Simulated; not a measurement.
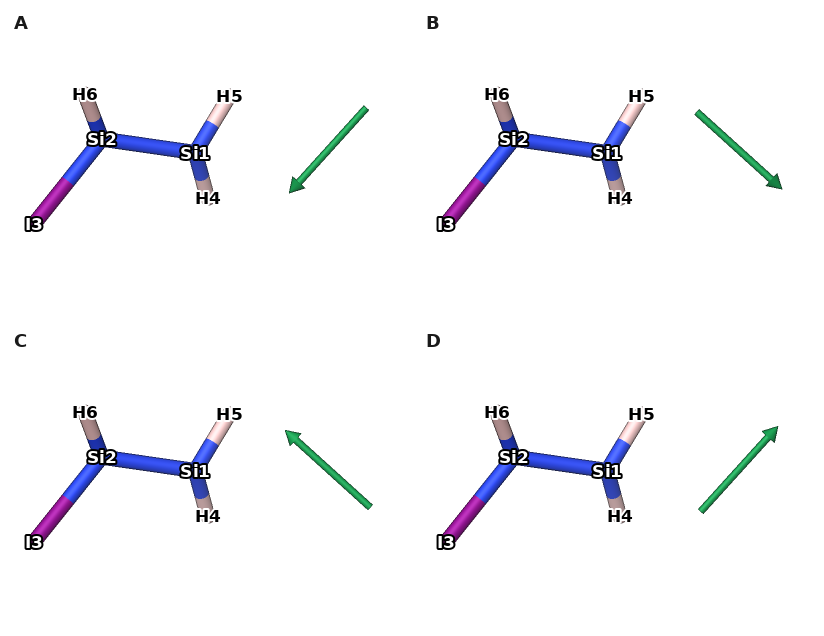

The same molecule four times, each with an arrow. The computed structure is the end point of a PBE0-D4/def2-TZVP optimisation. No frequency run is at hand to confirm it as a minimum. Method: RKS PBE0-D4/def2-TZVP, core potentials on I.

Which arrow points along the dipole moment, from the negative to the positive end?

Answer. D. The dipole moment is 0.57 D; it points from the side of I3 to the side of H5 (the outermost atoms at the two ends).

Timing: the PBE0-D4/def2-TZVP relaxation behind this (6 atoms in its input) took 40 s on 2 threads of Arm Neoverse V1. The host was shared, and the program was a development build.
